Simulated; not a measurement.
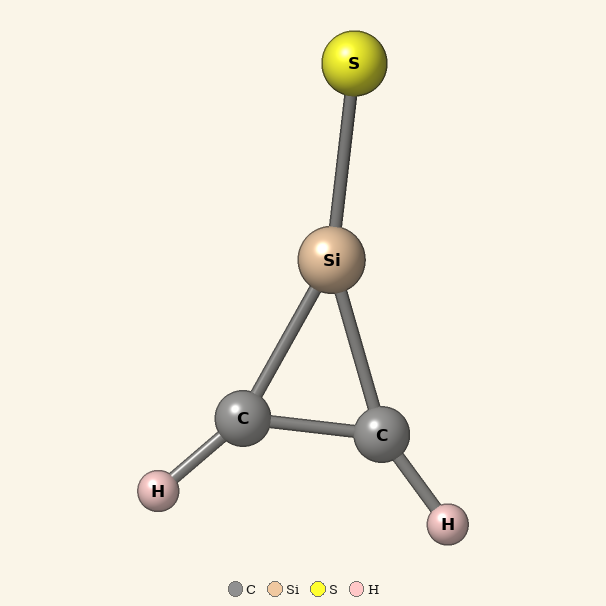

All atoms lie in one plane, which faces the viewer. Computed geometry: PBE-D4/def2-SVP optimisation. No frequency run is at hand to confirm it as a minimum.

Question: Which symmetry elements does this geometry have?

Answer: It has 1 C2 axis and 2 mirror planes, so the point group is C2v. The group has 4 operations. The geometry is achiral, and symmetry allows a dipole moment.

The calculation behind this (6 atoms in its input) needed 15 s of wall time on 2 threads of Arm Neoverse V2. The host was shared with other jobs. The program was a development build.
